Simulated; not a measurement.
# Geometry relaxation, with input and output: TaNH6SO2F2 (part 1 of 2)

The run: geometry relaxation of TaNH6SO2F2. Method and program: RHF/def2-SVP.

The input holds or restrains some coordinates. It belongs to a series of runs on one base structure; here: pulled along the bonds that form and break, towards end A.

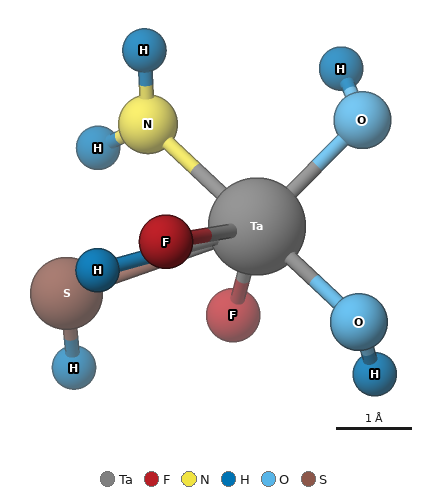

Fig. 1: The input geometry (ball-and-stick view, seen at a tilt). Sticks mark near contacts.

## Key numbers

| quantity | value |
| --- | --- |
| outcome | converged under the restraints of the input |
| total energy | −23409.6021 eV |
| mean-field energy | −23409.6021 eV |
| largest force (length of the vector) at the end, held atoms and coordinates included | 1.040 eV/Å |
| hardware | 4 threads of Arm Neoverse V2, 24 GiB of memory available, shared host |
| wall time | 45 s (CPU time 2.7 min) |
| peak memory | 0.44 GiB |

## Input file
```yaml
crystal:
  periodic: [false, false, false]
  atoms:
    - { symbol: Ta, position_ang: [0.0, 0.0, 0.0] }
    - { symbol: F, position_ang: [2.28, 0.0, 0.0] }
    - { symbol: "N", position_ang: [0.0, 0.0, 2.16] }
    - { symbol: H, position_ang: [-0.2456, -0.8845, 2.69] }
    - { symbol: H, position_ang: [0.2456, 0.8845, 2.69] }
    - { symbol: O, position_ang: [0.0, 0.0, -2.02] }
    - { symbol: H, position_ang: [-0.6343, -0.71, -2.3571] }
    - { symbol: O, position_ang: [-1.01, 1.7493, 0.0] }
    - { symbol: H, position_ang: [-1.4859, 1.8638, 0.8834] }
    - { symbol: F, position_ang: [-0.965, -1.6714, 0.0] }
    - { symbol: S, position_ang: [0.8829, -2.249, 1.4151] }
    - { symbol: H, position_ang: [0.0982, -3.3559, 1.0702] }
    - { symbol: H, position_ang: [2.1101, -1.0903, 0.686] }
basis:
  gaussian: { orbitals: def2-SVP }
hamiltonian:
  xc: hf
relax:
  f_tol: 0.15
  max_steps: 25
  restrain:
    - { distance: [0, 10], at: 3.7, k: 30.0 }
    - { distance: [12, 1], at: 2.12, k: 30.0 }
    - { distance: [0, 1], at: 1.93, k: 30.0 }
    - { distance: [12, 10], at: 1.4, k: 30.0 }
```

Run as:
```bash
dft run input.yaml --threads 4 --pin off --max-ram 5120MiB --backend cpu --events-out ev --progress --plain --runs-dir out
```

## Log
```
The last accepted step is kept in [file] (removed where the run ends without a failure and the disk answers)
Engine: dft, aarch64-unknown-linux-gnu
Functional definition: HF
  exchange = exact_x
  correlation = 0
1572 factors; integrals over basis functions are off by at most 3.0e-4 eV
mean field evaluation 1: about -23390.0915 eV, gradient 7.5e1 eV
mean field evaluation 2: about -23390.3221 eV, gradient 7.5e1 eV
mean field evaluation 4: about -23401.9863 eV, gradient 6.9e0 eV
mean field evaluation 8: about -23402.1686 eV, gradient 8.4e-1 eV
mean field evaluation 16: about -23402.1721 eV, gradient 1.0e-5 eV
mean field -23402.17212849 eV, -860.0139631601 hartree, gradient 1.0e-5 eV, S^2 0.000000; 0 other end points of the search recorded, 0 dependent functions left out
the calculation of the forces begins
reference -23402.17212849 eV, -860.0139631601 hartree; 38, 38 occupied and 112, 112 virtual orbitals, 1572 factors
relax step   1: F+E_penalty+E_count = -23402.17212849 eV  Δ(F+E_penalty+E_count) = +0.000e0 eV  max|allowed force component| = 2.998e0 eV/Å  E_restraint = 26.97491431 eV  max|allowed force component, restraints' pulls added| = 2.877e1 eV/Å  Δτ_max = 0.0000 Å  (46 SCF iters, accepted)
  distance Ta 0 - S 10 = 2.8000 Å
  distance H 12 - F 1 = 1.2993 Å
  distance Ta 0 - F 1 = 2.2800 Å
  distance H 12 - S 10 = 1.8385 Å
these checks for a lower state are left out or cut short: starts, cluster_reference, orbital_swaps, neighbouring_geometries, increment
1572 factors; integrals over basis functions are off by at most 4.8e-4 eV
mean field -23403.48580540 eV, -860.0622398960 hartree, gradient 1.8e-5 eV, S^2 0.000000; 0 other end points of the search recorded, 0 dependent functions left out
[... from here on the field's lines of each further geometry are left out, up to the last ...]
relax step   2: F+E_penalty+E_count = -23403.48580540 eV  Δ(F+E_penalty+E_count) = -1.314e0 eV  max|allowed force component| = 3.482e0 eV/Å  E_restraint = 12.46205873 eV  max|allowed force component, restraints' pulls added| = 2.267e1 eV/Å  Δτ_max = 0.1944 Å  (46 SCF iters, accepted)
relax step   3: F+E_penalty+E_count = -23405.09080955 eV  Δ(F+E_penalty+E_count) = -1.605e0 eV  max|allowed force component| = 3.764e0 eV/Å  E_restraint = 4.04550095 eV  max|allowed force component, restraints' pulls added| = 1.241e1 eV/Å  Δτ_max = 0.1948 Å  (47 SCF iters, accepted)
relax step   4: F+E_penalty+E_count = -23406.93682221 eV  Δ(F+E_penalty+E_count) = -1.846e0 eV  max|allowed force component| = 3.707e0 eV/Å  E_restraint = 0.61110425 eV  max|allowed force component, restraints' pulls added| = 4.852e0 eV/Å  Δτ_max = 0.1948 Å  (46 SCF iters, accepted)
relax step   5: F+E_penalty+E_count = -23408.20008403 eV  Δ(F+E_penalty+E_count) = -1.263e0 eV  max|allowed force component| = 1.992e0 eV/Å  E_restraint = 0.05271736 eV  max|allowed force component, restraints' pulls added| = 1.700e0 eV/Å  Δτ_max = 0.1948 Å  (44 SCF iters, accepted)
relax step   6: F+E_penalty+E_count = -23408.65653964 eV  Δ(F+E_penalty+E_count) = -4.565e-1 eV  max|allowed force component| = 1.427e0 eV/Å  E_restraint = 0.05137493 eV  max|allowed force component, restraints' pulls added| = 1.721e0 eV/Å  Δτ_max = 0.1913 Å  (38 SCF iters, accepted)
relax step   7: F+E_penalty+E_count = -23408.83357101 eV  Δ(F+E_penalty+E_count) = -1.770e-1 eV  max|allowed force component| = 1.277e0 eV/Å  E_restraint = 0.05355785 eV  max|allowed force component, restraints' pulls added| = 1.271e0 eV/Å  Δτ_max = 0.1950 Å  (39 SCF iters, accepted)
relax step   8: F+E_penalty+E_count = -23409.01819949 eV  Δ(F+E_penalty+E_count) = -1.846e-1 eV  max|allowed force component| = 9.078e-1 eV/Å  E_restraint = 0.03529250 eV  max|allowed force component, restraints' pulls added| = 5.200e-1 eV/Å  Δτ_max = 0.1996 Å  (39 SCF iters, accepted)
relax step   9: F+E_penalty+E_count = -23409.08768271 eV  Δ(F+E_penalty+E_count) = -6.948e-2 eV  max|allowed force component| = 9.293e-1 eV/Å  E_restraint = 0.02814113 eV  max|allowed force component, restraints' pulls added| = 3.139e-1 eV/Å  Δτ_max = 0.1810 Å  (39 SCF iters, accepted)
relax step  10: F+E_penalty+E_count = -23409.15043631 eV  Δ(F+E_penalty+E_count) = -6.275e-2 eV  max|allowed force component| = 9.950e-1 eV/Å  E_restraint = 0.01623978 eV  max|allowed force component, restraints' pulls added| = 3.082e-1 eV/Å  Δτ_max = 0.1927 Å  (39 SCF iters, accepted)
relax step  11: F+E_penalty+E_count = -23409.23579267 eV  Δ(F+E_penalty+E_count) = -8.536e-2 eV  max|allowed force component| = 9.960e-1 eV/Å  E_restraint = 0.01887852 eV  max|allowed force component, restraints' pulls added| = 3.900e-1 eV/Å  Δτ_max = 0.1954 Å  (39 SCF iters, accepted)
relax step  12: F+E_penalty+E_count = -23409.31841370 eV  Δ(F+E_penalty+E_count) = -8.262e-2 eV  max|allowed force component| = 1.040e0 eV/Å  E_restraint = 0.01318510 eV  max|allowed force component, restraints' pulls added| = 5.716e-1 eV/Å  Δτ_max = 0.1954 Å  (39 SCF iters, accepted)
relax step  13: F+E_penalty+E_count = -23409.38264445 eV  Δ(F+E_penalty+E_count) = -6.423e-2 eV  max|allowed force component| = 1.110e0 eV/Å  E_restraint = 0.01238430 eV  max|allowed force component, restraints' pulls added| = 8.955e-1 eV/Å  Δτ_max = 0.1955 Å  (39 SCF iters, accepted)
relax step  14: F+E_penalty+E_count = -23409.46645921 eV  Δ(F+E_penalty+E_count) = -8.381e-2 eV  max|allowed force component| = 1.032e0 eV/Å  E_restraint = 0.01414788 eV  max|allowed force component, restraints' pulls added| = 4.684e-1 eV/Å  Δτ_max = 0.2000 Å  (39 SCF iters, accepted)
relax step  15: F+E_penalty+E_count = -23409.51703442 eV  Δ(F+E_penalty+E_count) = -5.058e-2 eV  max|allowed force component| = 1.091e0 eV/Å  E_restraint = 0.01275080 eV  max|allowed force component, restraints' pulls added| = 4.643e-1 eV/Å  Δτ_max = 0.1944 Å  (39 SCF iters, accepted)
relax step  16: F+E_penalty+E_count = -23409.53818420 eV  Δ(F+E_penalty+E_count) = -2.115e-2 eV  max|allowed force component| = 1.053e0 eV/Å  E_restraint = 0.01195673 eV  max|allowed force component, restraints' pulls added| = 7.125e-1 eV/Å  Δτ_max = 0.1923 Å  (39 SCF iters, accepted)
relax step  17: F+E_penalty+E_count = -23409.56016094 eV  Δ(F+E_penalty+E_count) = -2.198e-2 eV  max|allowed force component| = 1.010e0 eV/Å  E_restraint = 0.01403495 eV  max|allowed force component, restraints' pulls added| = 5.004e-1 eV/Å  Δτ_max = 0.1182 Å  (38 SCF iters, accepted)
relax step  18: F+E_penalty+E_count = -23409.58317232 eV  Δ(F+E_penalty+E_count) = -2.301e-2 eV  max|allowed force component| = 9.827e-1 eV/Å  E_restraint = 0.01484164 eV  max|allowed force component, restraints' pulls added| = 2.935e-1 eV/Å  Δτ_max = 0.2000 Å  (39 SCF iters, accepted)
relax step  19: F+E_penalty+E_count = -23409.59184394 eV  Δ(F+E_penalty+E_count) = -8.672e-3 eV  max|allowed force component| = 9.790e-1 eV/Å  E_restraint = 0.01690011 eV  max|allowed force component, restraints' pulls added| = 3.738e-1 eV/Å  Δτ_max = 0.1731 Å  (39 SCF iters, accepted)
relax step  20: F+E_penalty+E_count = -23409.60042875 eV  Δ(F+E_penalty+E_count) = -8.585e-3 eV  max|allowed force component| = 9.793e-1 eV/Å  E_restraint = 0.01648159 eV  max|allowed force component, restraints' pulls added| = 1.195e-1 eV/Å  Δτ_max = 0.1070 Å  (38 SCF iters, accepted)
relax step  21: F+E_penalty+E_count = -23409.55265575 eV  Δ(F+E_penalty+E_count) = +4.777e-2 eV  max|allowed force component| = 1.508e0 eV/Å  E_restraint = 0.01558291 eV  max|allowed force component, restraints' pulls added| = 1.508e0 eV/Å  Δτ_max = 0.1951 Å  (39 SCF iters, rejected (line search))
relax step  22: F+E_penalty+E_count = -23409.59818036 eV  Δ(F+E_penalty+E_count) = +2.248e-3 eV  max|allowed force component| = 9.866e-1 eV/Å  E_restraint = 0.01555557 eV  max|allowed force component, restraints' pulls added| = 4.645e-1 eV/Å  Δτ_max = 0.0941 Å  (40 SCF iters, rejected (line search))
the calculation of the forces begins
reference -23409.60213968 eV, -860.2870110351 hartree; 38, 38 occupied and 112, 112 virtual orbitals, 1573 factors
relax step  23: F+E_penalty+E_count = -23409.60213968 eV  Δ(F+E_penalty+E_count) = -1.711e-3 eV  max|allowed force component| = 9.817e-1 eV/Å  E_restraint = 0.01598334 eV  max|allowed force component, restraints' pulls added| = 2.006e-2 eV/Å  Δτ_max = 0.0459 Å  (40 SCF iters, accepted)
  distance Ta 0 - S 10 = 3.7088 Å
  distance H 12 - F 1 = 2.1252 Å
  distance Ta 0 - F 1 = 1.9261 Å
  distance H 12 - S 10 = 1.3692 Å
1573 factors; integrals over basis functions are off by at most 7.0e-4 eV
mean field evaluation 224: about -23409.6021 eV, gradient 1.8e-5 eV
```

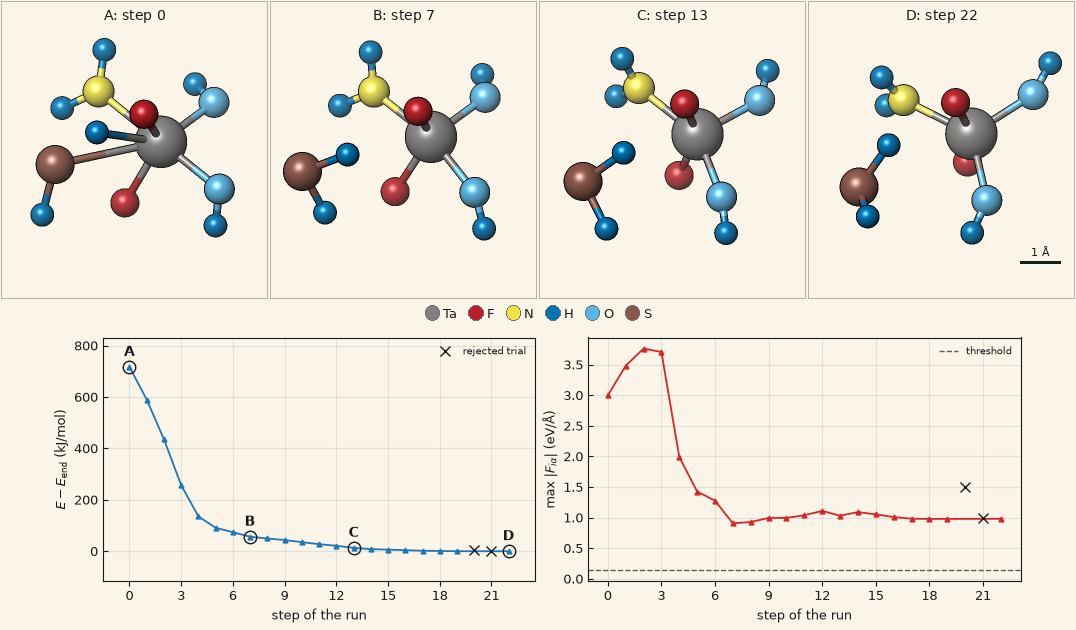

Fig. 2: Frames of the restrained relaxation (ball-and-stick view, seen at a tilt) above the curves, on which the letters mark them (the first geometry is step 0 here and step 1 in the log).

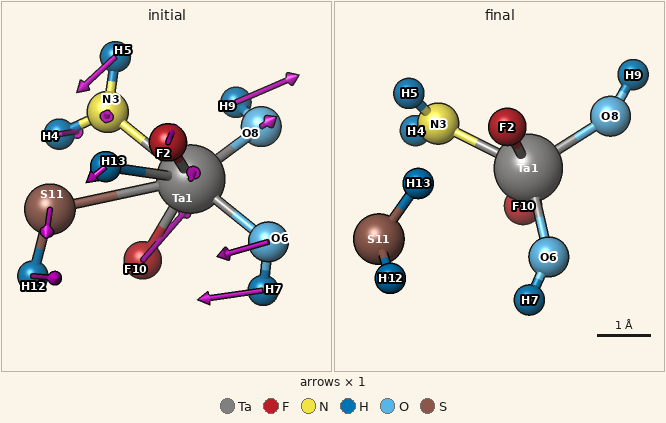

Fig. 3: Before (left) and after (right) the restrained relaxation, at one scale (ball-and-stick view, seen at a tilt). The pink arrows give the displacements, at true length. H12 moves most after the best rigid fit: 2.45 Å. Largest moves by element: H 2.45 Å, F 2.10 Å, O 1.15 Å, S 1.01 Å, Ta 0.60 Å, N 0.40 Å. Among the contacts that change: Ta1–S11 2.800 → 3.709 Å, Ta1–H13 2.472 → 3.208 Å, S11–H13 1.839 → 1.369 Å, Ta1–F2 2.280 → 1.926 Å. New bonds form: S11–H13 (1.84 → 1.37 Å). Bonds break: Ta1–S11 (2.80 → 3.71 Å). Among the angles that change: N3–Ta1–O6 180.0° → 131.7°, F2–Ta1–F10 120.0° → 164.8°, Ta1–O8–H9 109.5° → 150.5°. After 22 geometry steps the energy has fallen by 716.9 kJ/mol. Largest force component: 3 eV/Å at the start, 0.98 eV/Å at the end. The line search rejected the trial steps at points 20, 21 (counted from 0) and went back. (Atoms are counted from 1 in the order of the input.)

```
mean field -23409.60213968 eV, -860.2870110351 hartree, gradient 1.5e-5 eV, S^2 0.000000; 1 other end points of the search recorded, 0 dependent functions left out
the calculation of the forces begins
reference -23409.60213968 eV, -860.2870110351 hartree; 38, 38 occupied and 112, 112 virtual orbitals, 1573 factors
Total energy: -23409.60213968 eV, -860.2870110351 hartree
Atom 0 at    -0.487326     0.260718     0.258868 Å, force    -0.024996     0.236351    -0.049853 eV/Å
Atom 1 at     1.428889     0.421805     0.368998 Å, force    -0.175252     0.141619    -0.037749 eV/Å
Atom 2 at    -0.314687    -0.153581     2.186463 Å, force    -0.010507    -0.007133     0.007947 eV/Å
Atom 3 at    -1.088144    -0.442944     2.756555 Å, force     0.001036    -0.000868    -0.001535 eV/Å
Atom 4 at     0.547566    -0.142359     2.698692 Å, force     0.001288    -0.002358     0.000324 eV/Å
Atom 5 at    -0.412648    -0.836060    -1.269852 Å, force    -0.011118     0.017678     0.001990 eV/Å
Atom 6 at    -0.325545    -1.723481    -1.575602 Å, force     0.010430    -0.012783     0.005260 eV/Å
Atom 7 at    -0.780422     2.047405    -0.207972 Å, force     0.010341    -0.011927     0.011146 eV/Å
Atom 8 at    -0.881533     2.952265     0.034340 Å, force    -0.006556     0.008561    -0.005281 eV/Å
Atom 9 at    -2.314319    -0.164340     0.570439 Å, force    -0.003044     0.009118     0.003353 eV/Å
Atom 10 at     1.535051    -2.795395     0.829383 Å, force     0.543903     0.598696    -0.037002 eV/Å
Atom 11 at     2.256399    -3.329369    -0.160186 Å, force    -0.003231     0.004789     0.020060 eV/Å
Atom 12 at     2.112721    -1.558164     0.727476 Å, force    -0.332294    -0.981743     0.081338 eV/Å
Dipole moment:     0.214090     0.059408     0.083953 e Å
```

## Trajectory as extended XYZ (Å, eV, eV/Å), 23 frames, from step=1 to step=23
```
13
Properties=species:S:1:pos:R:3:forces:R:3 step=1 energy=-23402.17213
Ta    0.0000    0.0000    0.0000    0.1375  -1.2237   1.7742
F     2.2800    0.0000    0.0000   -2.7502  -1.8617   1.4650
N     0.0000    0.0000    2.1600   -0.6282   2.7722  -1.0728
H    -0.2456   -0.8845    2.6900    0.9810   2.8088  -0.6521
H     0.2456    0.8845    2.6900   -1.1125  -2.0095  -0.4394
O     0.0000    0.0000   -2.0200   -1.7853  -2.5131   1.9705
H    -0.6343   -0.7100   -2.3571    1.9213   2.1170   0.4641
O    -1.0100    1.7493    0.0000    0.1849  -2.7192   2.9977
H    -1.4859    1.8638    0.8834    1.3451   0.0341  -2.5623
F    -0.9650   -1.6714    0.0000   -2.3152   2.9829  -2.4149
S     0.8829   -2.2490    1.4151    2.5616  -1.6487   0.7577
H     0.0982   -3.3559    1.0702    1.7881   1.0792  -0.9040
H     2.1101   -1.0903    0.6860   -0.3282   0.1819  -1.3836
13
Properties=species:S:1:pos:R:3:forces:R:3 step=2 energy=-23403.48581
Ta    0.0124    0.1072   -0.0592    1.2672  -2.4286   3.1435
F     2.1908    0.0802   -0.0473   -3.4162   0.2803   0.0810
N    -0.0069    0.0220    2.1411   -0.8175   1.4822  -1.8112
H    -0.2352   -0.8572    2.6809    0.8391   2.5304  -0.9014
H     0.2361    0.8729    2.6887   -0.7542  -1.4149  -0.2735
O    -0.0081   -0.0127   -2.0091   -1.4123  -1.6266   1.2767
H    -0.6239   -0.6987   -2.3558    1.2803   1.3462   0.0905
O    -1.0095    1.7371    0.0155    0.1786  -1.3265   1.4966
H    -1.4786    1.8647    0.8707    0.7987   0.0614  -1.5203
F    -0.9749   -1.6247   -0.0222   -0.1479   3.4818  -1.3526
S     1.0208   -2.3653    1.4876    2.4502  -0.8273   1.1290
H     0.1169   -3.3483    1.0601    1.8707   1.2677  -1.2080
H     2.0362   -1.2405    0.7668   -2.1365  -2.8262  -0.1504
13
Properties=species:S:1:pos:R:3:forces:R:3 step=3 energy=-23405.09081
Ta    0.0336    0.1874   -0.0886    1.7689  -3.7636   3.4439
F     2.1036    0.1843   -0.1066   -3.3939   0.7249  -0.1351
N    -0.0167    0.0331    2.1186   -0.7257   0.9439  -2.0000
H    -0.2280   -0.8340    2.6696    0.6481   2.1409  -0.9870
H     0.2302    0.8595    2.6847   -0.5059  -1.0733  -0.2552
O    -0.0200   -0.0229   -1.9981   -0.9425  -0.8621   0.8627
H    -0.6155   -0.6908   -2.3578    0.6796   0.6487  -0.1958
O    -1.0080    1.7328    0.0223   -0.1939   0.1497   0.7043
H    -1.4731    1.8656    0.8600    0.3735   0.1611  -0.8108
F    -0.9620   -1.5844   -0.0296    0.7375   3.4277  -0.8625
S     1.1160   -2.4521    1.5550    2.1162  -1.0866   1.1712
H     0.1377   -3.3325    1.0439    1.8707   1.6944  -1.0328
H     1.9782   -1.4097    0.8440   -2.4326  -3.1056   0.0971
13
Properties=species:S:1:pos:R:3:forces:R:3 step=4 energy=-23406.93682
Ta    0.0457    0.2283   -0.0890    0.6457  -3.7074   2.9784
F     1.9971    0.2510   -0.1292   -1.7721   0.6627  -0.0609
N    -0.0326    0.0507    2.0747   -0.4646   0.5777  -1.6169
H    -0.2178   -0.7954    2.6413    0.4011   1.4022  -0.9381
H     0.2235    0.8422    2.6732   -0.2809  -0.6941  -0.3531
O    -0.0370   -0.0322   -1.9792   -0.4812  -0.2928   0.5176
H    -0.6085   -0.6864   -2.3670    0.2683   0.2063  -0.3380
O    -1.0093    1.7476    0.0267   -0.2464   0.7778   0.1774
H    -1.4730    1.8752    0.8517    0.0413   0.2693  -0.2833
F    -0.9334   -1.5156   -0.0393    0.8324   2.5359  -0.3601
S     1.2308   -2.5808    1.6457    1.0207  -1.1125   0.1943
H     0.1781   -3.2881    1.0179    1.8379   1.7140  -0.2451
H     1.9125   -1.5600    0.8902   -1.8021  -2.3391   0.3278
13
Properties=species:S:1:pos:R:3:forces:R:3 step=5 energy=-23408.20008
Ta    0.0156    0.1990   -0.0356    0.7041  -0.5481   0.7976
F     1.9300    0.2448   -0.0907   -0.7956   0.4628  -0.0050
N    -0.0643    0.0816    2.0144   -0.2371   0.0646  -0.1854
H    -0.2049   -0.7512    2.5804    0.1071   0.5022  -0.4921
H     0.2180    0.8312    2.6406   -0.1358  -0.2414  -0.3499
O    -0.0581   -0.0395   -1.9379   -0.3810  -0.3214   0.0652
H    -0.5983   -0.6799   -2.3869    0.3070   0.3053  -0.2176
O    -1.0027    1.7730    0.0325   -0.0717   0.3680   0.1119
H    -1.4829    1.9100    0.8418   -0.0168   0.3259  -0.1920
F    -0.9216   -1.4448   -0.0392   -0.2151   0.1856   0.2383
S     1.3562   -2.7171    1.7058    0.0308  -0.1289  -1.1598
H     0.2511   -3.2126    0.9964    1.5967   1.0170   0.4851
H     1.8379   -1.6582    0.8961   -0.8927  -1.9917   0.9037
```
